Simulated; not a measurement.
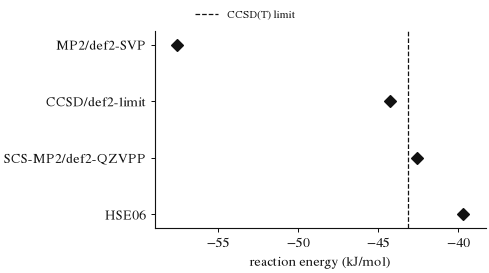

Electronic reaction energy of CH₄BBrO (CB(O)Br) + CH₄O (CO) → C₂H₇BO₂ (COB(C)O) + HBr (Br) (SMILES in brackets) at several levels (functionals in def2-TZVPP unless a basis is named), isolated molecules at PBE0-D4 triple-zeta geometries, minima by their frequencies, no zero-point or thermal terms. The line is frozen-core CCSD(T) at the basis limit (MP2 extrapolated from triple and quadruple zeta, plus CCSD(T) less MP2 in a smaller set). The distance of MP2/def2-SVP and SCS-MP2/def2-QZVPP to the limit includes basis error. The limit lies 4.2 kJ/mol from CCSD(T)/def2-TZVPP, so the line itself is uncertain by a part of that.

Question: What range do the values span, the line included?

Answer: From −57.5 kJ/mol (MP2/def2-SVP) to −39.7 kJ/mol (HSE06).

Question: Which level comes closest to the line (CCSD(T) limit), and which misses most?

Answer: Closest SCS-MP2/def2-QZVPP (−42.6 kJ/mol), against −43.2 kJ/mol; farthest MP2/def2-SVP (−57.5 kJ/mol).

Note: no scalar relativity up to krypton; outer-core shells are correlated without core-valence functions, which makes the correlated values less sure; one conformer of each flexible molecule.
